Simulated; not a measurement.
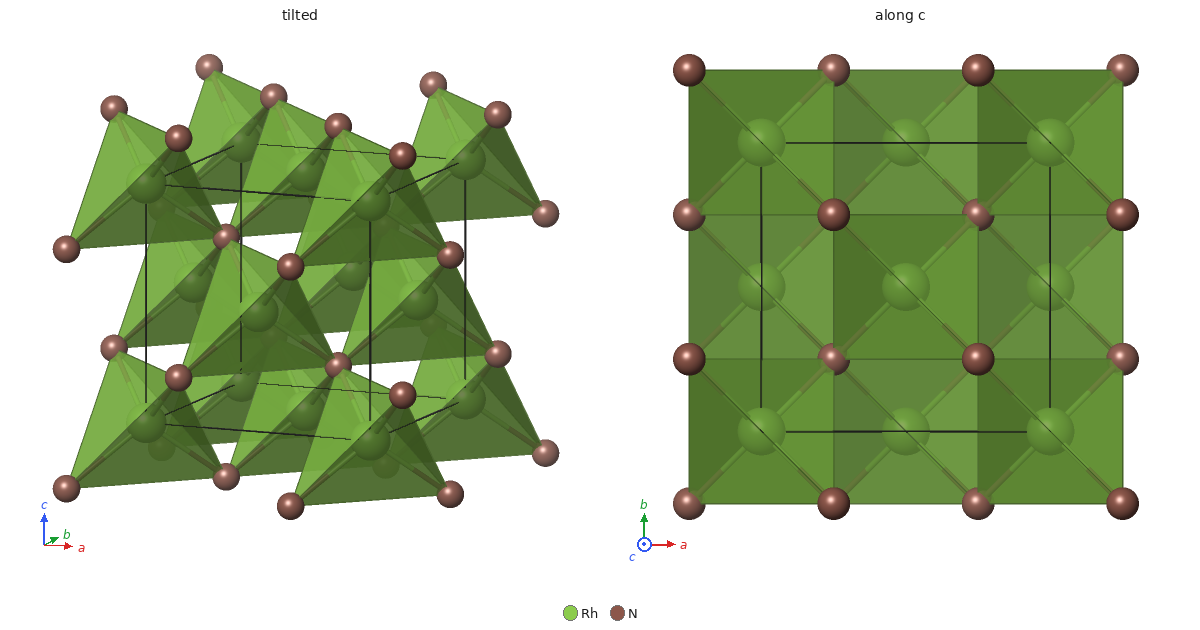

A polyhedral rendering, viewed slightly off an axis and along the c axis. Atoms at the boundary of the conventional unit cell (the box) are drawn once for each face, edge or corner they touch. Some atoms of the next cells are drawn as well.

RhN, zinc blende (sphalerite type), space group F-43m (No. 216), a = 4.599 Å, b = 4.599 Å, c = 4.599 Å, α = 90.00°, β = 90.00°, γ = 90.00°. The structure comes from a structure type filled with these elements by a generator (whether the compound takes this form wasn't checked). Earlier steps of the study, as a rule a relaxation of our own, may have changed the cell and positions, so they can lie some per cent off the listed ones. A calculation with the program used it as input.

This one geometry was computed with an electronic-structure code (DFT, plane waves, PAW) at five levels of theory: r2SCAN, PBE with spin-orbit coupling, PBE, LDA and PBEsol.

### Which level gives the highest pressure at this volume, and what does that say about its equilibrium volume?

Highest: PBE with spin-orbit coupling (0.0 GPa) and PBE (0.0 GPa), which points to the largest equilibrium volume. Lowest, with the smallest volume: LDA (-13.6 GPa). Levels within 0.5 GPa of each other can't be told apart.

### How does the band gap change with the level of theory?

All levels give a metal.

### Collect the results in a table.

| level | cutoff (eV) | k-mesh of the run's cell | gap (eV) | pressure (GPa) |
| --- | --- | --- | --- | --- |
| r2SCAN | 500 | 12×12×12 | metal | -3.8 |
| PBE with spin-orbit coupling | 420 | 12×12×12 | metal | 0.0 |
| PBE | 420 | 12×12×12 | metal | 0.0 |
| LDA | 420 | 12×12×12 | metal | -13.6 |
| PBEsol | 420 | 12×12×12 | metal | -8.4 |

Gaps are taken on the k-mesh, the band path or extra points of each run.

Wall times with 2 atoms in the input: LDA single point, 2 s; PBEsol single point, 2.1 s; r2SCAN single point, 3.5 s; PBE single point with spin-orbit coupling, 8.8 s; PBE single point, 16 s. They ran on 2 threads of Arm Neoverse V1. Launch command: `dft run input.yaml --threads 2 --pin off --max-ram 2662MiB --backend cpu --events-out ev --progress --plain --runs-dir out`. Each time covers all that its run computed. The hosts were shared, so the times are rough. The program was a development build.
